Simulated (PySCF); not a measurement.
**Spin–spin coupling calculation, with input and output: C3H7FGe**

- system: C3H7FGe, SMILES C=[C](C)[GeH2][F]
- method: M06-2X/SBKJC-VDZ indirect spin-spin coupling, non-relativistic, gas phase (PySCF 2.14.0)

The run did not end well. The geometry comes from this level: GFN2-xTB.

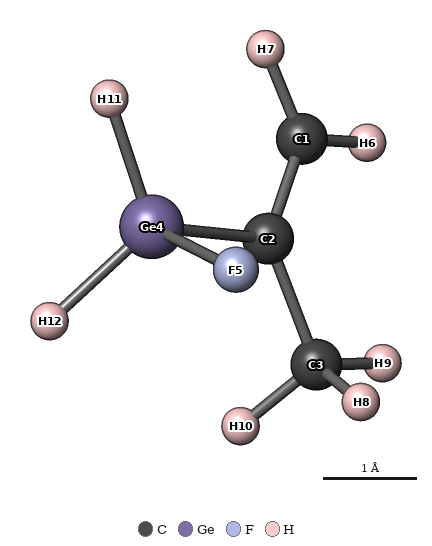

**Figure 1.** The structure (ball-and-stick view, seen at a tilt; atoms are numbered from 1 in the order of the input). Sticks mark near contacts. Bond lengths as drawn: C–C 1.32 to 1.49 Å, C–Ge 1.97 Å, C–H 1.08 to 1.09 Å, F–Ge 1.76 Å and Ge–H 1.51 Å.

Input:
```
{"job": {"kind": "j", "xc": "M06-2X", "basis": "SBKJC-VDZ", "scf": {"diis": false, "max_cycle": 99}}, "charge": 0, "multiplicity": 1}
C     -0.485860     1.554731    -0.385955
C     -0.254179     0.296075    -0.045845
C     -1.314543    -0.755763    -0.005521
Ge     1.567609    -0.302449     0.402443
F      2.007460    -1.452246    -0.852429
H     -1.472260     1.902885    -0.655221
H      0.303580     2.290442    -0.406858
H     -1.045431    -1.569390    -0.680208
H     -2.283675    -0.356695    -0.298194
H     -1.389156    -1.173753     0.999745
H      2.650217     0.739106     0.276055
H      1.717437    -1.173626     1.625962
```

The first line tells a small driver script what to run in PySCF; the rest is the geometry in Å.

Machine: 1 CPU thread, shared host.

Run as:
```bash
OMP_NUM_THREADS=1 python <driver script> task.json out
```

What the program printed:
```
final grid: 95872 points
cycle   1  E = -48.2502096417  dE = -2.210e+00  |g| = 1.972e+00  |ddm| = 5.147e+00
cycle   2  E = -48.3802057194  dE = -1.300e-01  |g| = 1.685e+00  |ddm| = 3.350e+00
cycle   3  E = -46.8923709089  dE =  1.488e+00  |g| = 3.177e+00  |ddm| = 6.858e+00
cycle   4  E = -47.4886397815  dE = -5.963e-01  |g| = 2.357e+00  |ddm| = 7.210e+00
cycle   5  E = -36.4385571498  dE =  1.105e+01  |g| = 4.120e+00  |ddm| = 2.223e+01
cycle   6  E = -19.1553554522  dE =  1.728e+01  |g| = 5.503e+00  |ddm| = 2.443e+01
cycle   7  E = 13.6046123861  dE =  3.276e+01  |g| = 5.818e+00  |ddm| = 6.718e+01
cycle   8  E = 6.2531111983  dE = -7.352e+00  |g| = 5.847e+00  |ddm| = 7.643e+01
cycle   9  E = 12.4732569645  dE =  6.220e+00  |g| = 5.905e+00  |ddm| = 5.279e+01
cycle  10  E = 14.2737123620  dE =  1.800e+00  |g| = 5.660e+00  |ddm| = 5.702e+01
[... 79 cycles left out ...]
cycle  90  E = 14.2829812511  dE =  1.286e+00  |g| = 5.656e+00  |ddm| = 5.617e+01
cycle  91  E = 12.9965346615  dE = -1.286e+00  |g| = 5.940e+00  |ddm| = 5.617e+01
cycle  92  E = 14.2829812511  dE =  1.286e+00  |g| = 5.656e+00  |ddm| = 5.617e+01
cycle  93  E = 12.9965346615  dE = -1.286e+00  |g| = 5.940e+00  |ddm| = 5.617e+01
cycle  94  E = 14.2829812511  dE =  1.286e+00  |g| = 5.656e+00  |ddm| = 5.617e+01
cycle  95  E = 12.9965346615  dE = -1.286e+00  |g| = 5.940e+00  |ddm| = 5.617e+01
cycle  96  E = 14.2829812511  dE =  1.286e+00  |g| = 5.656e+00  |ddm| = 5.617e+01
cycle  97  E = 12.9965346615  dE = -1.286e+00  |g| = 5.940e+00  |ddm| = 5.617e+01
cycle  98  E = 14.2829812511  dE =  1.286e+00  |g| = 5.656e+00  |ddm| = 5.617e+01
cycle  99  E = 12.9965346615  dE = -1.286e+00  |g| = 5.940e+00  |ddm| = 5.617e+01
SCF not converged, last energy = 12.9965346615
```

Outcome:

```tsv
quantity	value
outcome	not converged
total energy	12.996535 hartree
HOMO	−58.70 eV
LUMO	−56.35 eV
dipole moment	206.17 D
wall time	55 s
peak memory	0.88 GiB
```

Some settings of this run were drawn to be unusual or wrong. The run did not converge. At least one of its steps failed, so the values that rest on that step are not results. Spin–orbit coupling is left out, which matters for the heavy atoms.
